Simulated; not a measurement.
**Molecular dynamics of C3H9ClSi (part 2 of 2)**

C3H9ClSi, SMILES CC(C)[SiH2]Cl; UKS revPBE/def2-SVP. The geometry comes from this level: PBE0-D4/def2-TZVP.

Geometry of the input (Å):
```
C  0.0837  0.9977  -1.1453
C  -0.4521  0.1692  0.0190
C  -0.7485  -1.2684  -0.3991
Si 0.6896  0.2377  1.5008
Cl 2.5167  -0.5905  1.0108
H  0.2525  2.0404  -0.8650
H  1.0323  0.5934  -1.5090
H  -0.6209  0.9868  -1.9823
H  -1.3850  0.6296  0.3771
H  0.1622  -1.7754  -0.7294
H  -1.1775  -1.8543  0.4176
H  -1.4570  -1.2889  -1.2327
H  0.9442  1.6375  1.9256
H  0.1471  -0.5439  2.6406
```

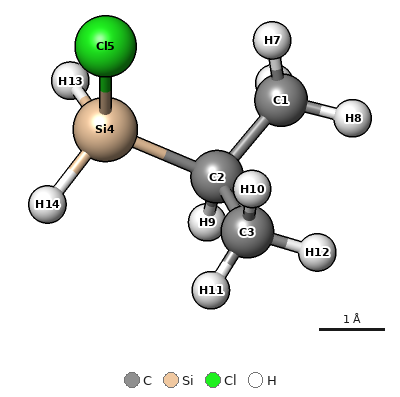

Figure 1. The geometry at step 29 of the log (ball-and-stick view, seen at a tilt; atoms are numbered from 1 in the order of the input).

### Trajectory as extended XYZ, continued
```
14
Properties=species:S:1:pos:R:3:forces:R:3 step=7 time_fs=3.5 energy=-23645.55763 temperature=508.5
C     0.0869    1.0077   -1.1970   -2.1642  -1.6023   0.2920
C    -0.4800    0.1448    0.0210   -0.1450   1.7658  -0.4110
C    -0.7528   -1.2642   -0.3702    0.0433  -0.6225  -2.2442
Si    0.6934    0.2366    1.4797   -0.2864   0.7918   0.5662
Cl    2.5271   -0.5877    1.0326    0.6738  -0.3199  -0.1845
H     0.0613    1.9854   -0.7650    0.2351   1.6533  -0.3589
H     1.0774    0.7150   -1.5189    0.8739  -0.2109  -0.0575
H    -0.6108    0.8752   -2.0994    0.5895   0.4587   0.8776
H    -1.4323    0.6952    0.3991    0.9193  -0.7120  -0.4245
H     0.2027   -1.7700   -0.6862   -0.4328   0.1147   0.1137
H    -1.2006   -1.8606    0.3994   -0.6141  -0.7460   0.9272
H    -1.4339   -1.2628   -1.2841    0.3810  -0.2799   0.6558
H     0.9137    1.6718    1.8923    0.0470  -0.0342  -0.0398
H     0.1340   -0.4827    2.6507   -0.1203  -0.2565   0.2879
14
Properties=species:S:1:pos:R:3:forces:R:3 step=11 time_fs=5.5 energy=-23645.40200 temperature=434.7
C     0.0784    1.0017   -1.2252   -0.3053   0.6937   1.9606
C    -0.4988    0.1372    0.0176    0.6648   2.0400  -0.6279
C    -0.7551   -1.2668   -0.3578   -0.4347  -1.7276  -1.6481
Si    0.6956    0.2387    1.4696   -0.4502   1.0066   0.7811
Cl    2.5337   -0.5853    1.0433    0.6285  -0.3213  -0.1932
H    -0.0415    2.0567   -0.7128    0.5886  -1.1260  -1.8238
H     1.1510    0.7592   -1.5399   -0.8809   0.2931   0.6169
H    -0.5558    0.8391   -2.1327   -0.0225   0.4079   0.3327
H    -1.4187    0.7156    0.3822    0.5282  -0.6944  -0.3030
H     0.2141   -1.7698   -0.6589   -0.5519   0.1818   0.2024
H    -1.2205   -1.8951    0.4348   -0.0859   0.0845  -0.1534
H    -1.3982   -1.2688   -1.3063    0.3050  -0.3794   0.8880
H     0.9155    1.6953    1.8788    0.0053  -0.3310  -0.1154
H     0.1164   -0.4758    2.6537    0.0109  -0.1279   0.0829
14
Properties=species:S:1:pos:R:3:forces:R:3 step=14 time_fs=7.0 energy=-23645.19942 temperature=306.4
C     0.0713    0.9952   -1.2429    0.6817   1.5101   2.9313
C    -0.5110    0.1354    0.0137    1.5619   1.7025  -0.9178
C    -0.7578   -1.2728   -0.3497   -0.5262  -2.2039  -0.8404
Si    0.6963    0.2413    1.4631   -0.5460   0.9230   0.8199
Cl    2.5390   -0.5833    1.0505    0.5741  -0.3102  -0.1997
H    -0.1026    2.0910   -0.7205    0.8037  -1.8729  -2.1332
H     1.1853    0.7945   -1.5481   -1.5119   0.3502   0.8605
H    -0.5059    0.8224   -2.1503   -0.6672   0.2149  -0.4113
H    -1.4001    0.7083    0.3625   -0.1934  -0.3037  -0.0366
H     0.2154   -1.7768   -0.6341   -0.5206   0.1773   0.2282
H    -1.2391   -1.9173    0.4666    0.2586   0.6106  -0.8287
H    -1.3669   -1.2782   -1.3043   -0.0012  -0.4449   0.6551
H     0.9171    1.6965    1.8679    0.0082  -0.3017  -0.0979
H     0.1068   -0.4757    2.6521    0.0783  -0.0513  -0.0293
14
Properties=species:S:1:pos:R:3:forces:R:3 step=18 time_fs=9.0 energy=-23645.28820 temperature=366.7
C     0.0643    0.9908   -1.2589    0.6381   1.6962   3.1198
C    -0.5229    0.1396    0.0048    2.5085   0.8526  -1.2675
C    -0.7662   -1.2859   -0.3435   -0.0179  -1.6882   0.2276
Si    0.6971    0.2464    1.4559   -0.7176   0.6032   0.6960
Cl    2.5467   -0.5808    1.0613    0.4877  -0.2693  -0.2073
H    -0.1470    2.0875   -0.7999    0.7978  -1.7163  -1.7531
H     1.1825    0.8484   -1.5279   -1.2392   0.1350   0.7732
H    -0.4598    0.8114   -2.1815   -0.9564  -0.0355  -0.8034
H    -1.3933    0.6824    0.3404   -1.0734   0.3317   0.3061
H     0.2030   -1.7794   -0.6052   -0.1786  -0.0350   0.1861
H    -1.2606   -1.9181    0.4734    0.2885   0.6141  -0.8138
H    -1.3296   -1.3035   -1.2780   -0.7320  -0.4438  -0.3757
H     0.9092    1.6856    1.8576    0.0679  -0.0485  -0.0146
H     0.0937   -0.4824    2.6373    0.1267   0.0038  -0.0733
14
Properties=species:S:1:pos:R:3:forces:R:3 step=21 time_fs=10.5 energy=-23645.55273 temperature=453.2
C     0.0631    0.9918   -1.2643   -0.7715   0.8318   1.7574
C    -0.5265    0.1439   -0.0066    2.4051   0.5500  -1.2184
C    -0.7707   -1.2988   -0.3378    0.0541  -0.8502  -0.2063
Si    0.6952    0.2515    1.4521   -0.7388   0.2621   0.4802
Cl    2.5549   -0.5801    1.0676    0.3408  -0.1913  -0.1924
H    -0.1705    2.0555   -0.9010    0.5677  -0.7145  -0.9760
H     1.1529    0.8938   -1.4900   -0.2108  -0.1219   0.4346
H    -0.4540    0.8013   -2.2239   -0.3594  -0.0656   0.0755
H    -1.4103    0.6647    0.3265   -1.0395   0.4183   0.3242
H     0.1918   -1.7803   -0.5935    0.1380  -0.2578   0.1572
H    -1.2724   -1.9026    0.4613    0.0838   0.2472  -0.2934
H    -1.3278   -1.3371   -1.2757   -0.7178  -0.3479  -0.3885
H     0.8983    1.6744    1.8481    0.1329   0.2413   0.0775
H     0.0887   -0.4858    2.6234    0.1155  -0.0015  -0.0315
14
Properties=species:S:1:pos:R:3:forces:R:3 step=25 time_fs=12.5 energy=-23645.57362 temperature=459.5
C     0.0623    0.9958   -1.2673   -2.3592  -1.6075   0.0473
C    -0.5295    0.1511   -0.0220    0.8874   0.8836  -0.6640
C    -0.7749   -1.3179   -0.3309   -0.0814   0.3880  -1.5180
Si    0.6920    0.2591    1.4510   -0.7718  -0.2187   0.1825
Cl    2.5664   -0.5797    1.0755    0.1141  -0.0936  -0.1631
H    -0.1814    2.0049   -1.0556   -0.2077   1.8682   0.2776
H     1.1155    0.9472   -1.4287    1.4886  -0.4267  -0.0508
H    -0.4520    0.7897   -2.2676    0.3202  -0.1984   0.9065
H    -1.4782    0.6583    0.3177    0.3836  -0.1977  -0.1115
H     0.1830   -1.7827   -0.5879    0.3904  -0.5264   0.1925
H    -1.3055   -1.8711    0.4397   -0.1995  -0.3593   0.5585
H    -1.3465   -1.3851   -1.2832   -0.2833  -0.1515   0.1222
H     0.9001    1.6616    1.8335    0.1898   0.6244   0.2103
H     0.0737   -0.4908    2.6061    0.1289   0.0156   0.0099
14
Properties=species:S:1:pos:R:3:forces:R:3 step=29 time_fs=14.5 energy=-23645.48612 temperature=452.6
C     0.0540    0.9960   -1.2683   -1.8575  -1.5609  -0.3407
C    -0.5320    0.1632   -0.0388   -0.3827   0.9017  -0.1221
C    -0.7769   -1.3371   -0.3300   -0.4034   1.2070  -2.3736
Si    0.6896    0.2681    1.4518   -0.7042  -0.3277  -0.1298
Cl    2.5789   -0.5803    1.0854   -0.1212   0.0030  -0.1309
H    -0.1914    2.0229   -1.1945   -0.4240   1.9150   0.6551
H     1.1225    0.9805   -1.3705    1.2286  -0.4911  -0.1633
H    -0.4331    0.7678   -2.2741    0.4530  -0.4605   0.7617
H    -1.5437    0.6578    0.3104    1.4911  -0.6174  -0.4149
H     0.1839   -1.7932   -0.5862    0.3459  -0.6493   0.2966
H    -1.3538   -1.8370    0.4302   -0.1656  -0.6178   0.8922
H    -1.3761   -1.4319   -1.2964    0.2554   0.0544   0.6877
H     0.9078    1.6639    1.8344    0.1997   0.7059   0.2328
H     0.0599   -0.4822    2.5869    0.0849  -0.0625   0.1490
14
Properties=species:S:1:pos:R:3:forces:R:3 step=32 time_fs=16.0 energy=-23645.52031 temperature=537.2
C     0.0416    0.9902   -1.2692   -0.4867   0.6595  -0.3111
C    -0.5352    0.1732   -0.0518   -0.6418   0.5157   0.1778
C    -0.7794   -1.3504   -0.3350   -0.3021   1.2421  -1.8954
Si    0.6870    0.2768    1.4532   -0.5760  -0.1593  -0.2588
Cl    2.5875   -0.5813    1.0926   -0.3034   0.0963  -0.1046
H    -0.2078    2.0820   -1.2883   -0.0829  -0.1370   0.8132
H     1.1553    1.0068   -1.3199   -0.1795  -0.4980  -0.2237
H    -0.4129    0.7423   -2.2657    0.3842  -0.6676   0.3127
H    -1.5583    0.6459    0.2970    1.5306  -0.5654  -0.3948
H     0.1965   -1.8115   -0.5814   -0.0922  -0.5115   0.4396
H    -1.3958   -1.8196    0.4345    0.2457  -0.4491   0.5885
H    -1.3874   -1.4608   -1.2878    0.2956   0.1267   0.4899
H     0.9096    1.6828    1.8477    0.1595   0.4479   0.1490
H     0.0548   -0.4776    2.5770    0.0491  -0.1002   0.2175
14
Properties=species:S:1:pos:R:3:forces:R:3 step=36 time_fs=18.0 energy=-23645.31767 temperature=467.7
C     0.0238    0.9822   -1.2697    0.9901   2.7496  -0.6615
C    -0.5417    0.1842   -0.0705   -0.0541  -0.3318   0.4132
C    -0.7812   -1.3653   -0.3466   -0.0807   1.0139  -0.4985
Si    0.6793    0.2894    1.4535   -0.2260   0.2716  -0.4024
Cl    2.5987   -0.5816    1.1017   -0.5690   0.2378  -0.0653
H    -0.2347    2.1592   -1.3996    0.1897  -2.0638   1.1787
H     1.1930    1.0385   -1.2539   -1.5858  -0.5359  -0.4473
H    -0.3856    0.6886   -2.2596    0.3907  -0.7155  -0.0029
H    -1.5332    0.6135    0.2801    0.6347  -0.1192  -0.1393
H     0.2084   -1.8553   -0.5555   -0.5842  -0.2045   0.4859
H    -1.4306   -1.7987    0.4574    0.8067  -0.1495  -0.0164
H    -1.3959   -1.5049   -1.2625    0.0737   0.1502  -0.1566
H     0.9072    1.7213    1.8754    0.0668  -0.0976  -0.0515
H     0.0542   -0.4646    2.5657   -0.0528  -0.2053   0.3638
14
Properties=species:S:1:pos:R:3:forces:R:3 step=39 time_fs=19.5 energy=-23645.17436 temperature=382.1
C     0.0133    0.9825   -1.2724    1.3457   3.1641  -0.7655
C    -0.5469    0.1918   -0.0836    1.2020  -1.2402   0.2448
C    -0.7805   -1.3739   -0.3571    0.0141   1.0360   0.6644
Si    0.6722    0.2969    1.4543   -0.0351   0.4704  -0.3718
Cl    2.6059   -0.5810    1.1091   -0.7401   0.3271  -0.0440
H    -0.2506    2.1819   -1.4568    0.1988  -2.4906   1.3223
H     1.1858    1.0493   -1.2121   -1.6625  -0.4901  -0.6188
H    -0.3549    0.6399   -2.2546    0.3470  -0.6587  -0.1932
H    -1.4954    0.5801    0.2653   -0.8338   0.5222   0.3319
H     0.2026   -1.8913   -0.5151   -0.5484  -0.0806   0.3041
H    -1.4298   -1.7854    0.4764    0.9362  -0.0186  -0.2977
H    -1.4031   -1.5353   -1.2403   -0.1683   0.0936  -0.7164
H     0.9030    1.7475    1.8959    0.0086  -0.4375  -0.1876
H     0.0541   -0.4579    2.5715   -0.0641  -0.1971   0.3274
14
Properties=species:S:1:pos:R:3:forces:R:3 step=43 time_fs=21.5 energy=-23645.28226 temperature=427.5
C     0.0017    0.9912   -1.2803    0.2236   2.1701  -0.9242
C    -0.5505    0.1962   -0.0971    1.9260  -1.7985   0.1206
C    -0.7823   -1.3779   -0.3647    0.0817   0.7966   0.9104
Si    0.6620    0.3068    1.4564    0.1441   0.3822  -0.2890
Cl    2.6134   -0.5813    1.1176   -0.9253   0.4359  -0.0289
H    -0.2700    2.1340   -1.4954   -0.0430  -1.7928   1.2517
H     1.1091    1.0547   -1.1711   -0.0416  -0.3216  -0.6902
H    -0.3114    0.5713   -2.2545    0.3590  -0.4623  -0.1114
H    -1.4809    0.5479    0.2548   -1.8115   0.9294   0.6712
H     0.1882   -1.9431   -0.4494   -0.5755   0.2009  -0.0152
H    -1.4011   -1.7704    0.4976    0.6536   0.0229  -0.3427
H    -1.4233   -1.5707   -1.2398    0.0890   0.1328  -0.4652
H     0.8944    1.7622    1.9176   -0.0183  -0.5626  -0.2780
H     0.0642   -0.4534    2.5905   -0.0618  -0.1331   0.1909
14
Properties=species:S:1:pos:R:3:forces:R:3 step=46 time_fs=23.0 energy=-23645.37328 temperature=534.7
C    -0.0063    1.0022   -1.2916   -1.2409  -0.3177  -0.8048
C    -0.5498    0.1928   -0.1021    0.3975  -1.1665   0.5385
C    -0.7860   -1.3792   -0.3645   -0.4096   0.7834   0.4046
Si    0.6535    0.3154    1.4580    0.2936   0.1957  -0.2584
Cl    2.6184   -0.5815    1.1236   -1.0483   0.5110  -0.0224
H    -0.2877    2.0533   -1.4989   -0.5961   0.1399   0.8164
H     1.0391    1.0584   -1.1445    2.0649  -0.1230  -0.5451
H    -0.2741    0.5099   -2.2557    0.3986  -0.1647   0.1185
H    -1.5208    0.5564    0.2621   -0.3664   0.3567   0.1536
H     0.1533   -1.9775   -0.3960   -0.1259   0.1891  -0.3041
H    -1.3684   -1.7561    0.5119    0.1776  -0.0529  -0.1467
H    -1.4458   -1.5928   -1.2545    0.5634   0.2582   0.2287
H     0.8866    1.7627    1.9299   -0.0157  -0.4878  -0.3053
H     0.0783   -0.4451    2.6067   -0.0928  -0.1213   0.1266
14
Properties=species:S:1:pos:R:3:forces:R:3 step=50 time_fs=25.0 energy=-23645.04686 temperature=395.7
C    -0.0194    1.0163   -1.3102   -0.3003  -4.6092   0.2973
C    -0.5517    0.1874   -0.1074   -1.2548  -0.3628   0.8429
C    -0.7923   -1.3802   -0.3630   -1.1853   1.2413  -0.2087
Si    0.6420    0.3267    1.4593    0.4342  -0.0644  -0.3234
Cl    2.6239   -0.5821    1.1312   -1.1911   0.6036  -0.0252
H    -0.3371    1.9614   -1.4822   -1.7240   3.7441  -0.1162
H     1.0072    1.0586   -1.1164    2.5773   0.2227  -0.4197
H    -0.1992    0.4352   -2.2412    0.1836   0.1181  -0.0145
H    -1.5881    0.5934    0.2585    1.3420  -0.4168  -0.3624
H     0.0926   -2.0079   -0.3301    0.9152  -0.1688  -0.6420
H    -1.3233   -1.7353    0.5250   -0.5876  -0.2188   0.3703
H    -1.4733   -1.6141   -1.2614    0.9311   0.3466   0.7746
H     0.8706    1.7647    1.9242    0.0098  -0.3271  -0.2723
H     0.1016   -0.4395    2.6211   -0.1502  -0.1086   0.0994
```

### Key numbers

```json
{"quantity": "outcome", "value": "finished"}
{"quantity": "mean temperature over the second half", "value": "455 K"}
{"quantity": "trajectory", "value": "50 steps, 25 fs"}
{"quantity": "ensemble", "value": "nvt_langevin"}
{"quantity": "temperature in the input", "value": "700 K"}
{"quantity": "time step", "value": "0.5 fs"}
{"quantity": "potential energy (last step)", "value": "−23645.0469 eV"}
{"quantity": "SCF solution under orbital rotations (last step)", "value": "stable"}
{"quantity": "largest force (length of the vector) (last step)", "value": "4.629 eV/Å"}
{"quantity": "dipole moment (last step)", "value": "2.31 D"}
{"quantity": "hardware", "value": "4 threads of AMD EPYC, 23 GiB of memory available, shared host"}
{"quantity": "wall time", "value": "90 s (CPU time 5.6 min)"}
{"quantity": "peak memory", "value": "0.62 GiB"}
```

So short a trajectory is not equilibrated. The logged temperature at the start can lie below the typed one, since it is counted over all degrees of freedom. The mean temperature stays far from the 700 K of the thermostat over the second half: the run isn't equilibrated.
